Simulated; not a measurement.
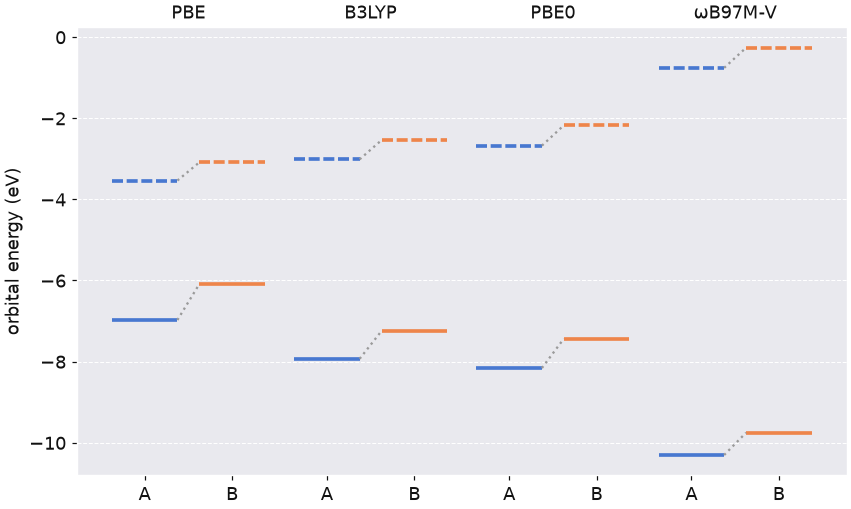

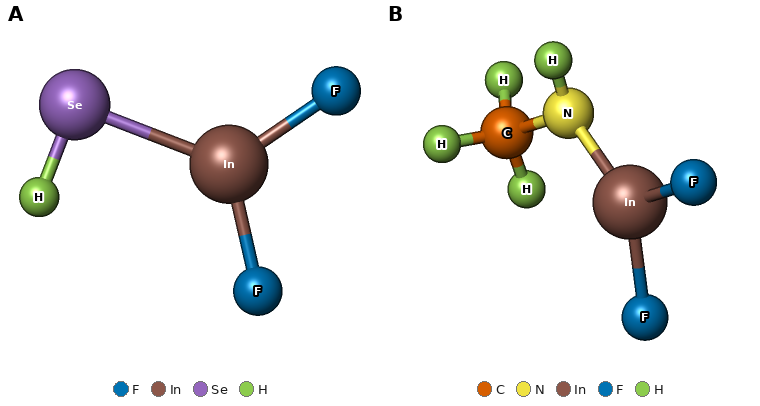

One change: A, InHSeF₂ (SMILES [F][In]([F])[SeH]), becomes B, CH₄F₂InN (SMILES C[NH][In]([F])[F]). SeH on In is replaced by CH₄N (bound through N). HOMO (solid) and LUMO (dashed) computed in def2-TZVPP at PBE0-D4/def2-TZVP geometries, both minima by their frequencies, gas phase.

### What does the change do to HOMO and LUMO?

PBE: the HOMO rises by 0.88 eV, the LUMO rises by 0.45 eV, and the separation goes from 3.44 to 3.00 eV. B3LYP: the HOMO rises by 0.69 eV, the LUMO rises by 0.47 eV, and the separation goes from 4.92 to 4.70 eV. PBE0: the HOMO rises by 0.72 eV, the LUMO rises by 0.50 eV, and the separation goes from 5.48 to 5.26 eV. ωB97M-V: the HOMO rises by 0.55 eV, the LUMO rises by 0.49 eV, and the separation goes from 9.55 to 9.49 eV.

### Do the functionals agree on the effect?

They agree on the direction for both levels; the HOMO shift lies between 0.55 and 0.88 eV and the LUMO shift between 0.45 and 0.50 eV, while the separations themselves differ by up to 6.5 eV between functionals.

Caveats: core potentials past krypton; spin-orbit coupling is left out, and with In it can shift these values; one conformer of each flexible molecule.
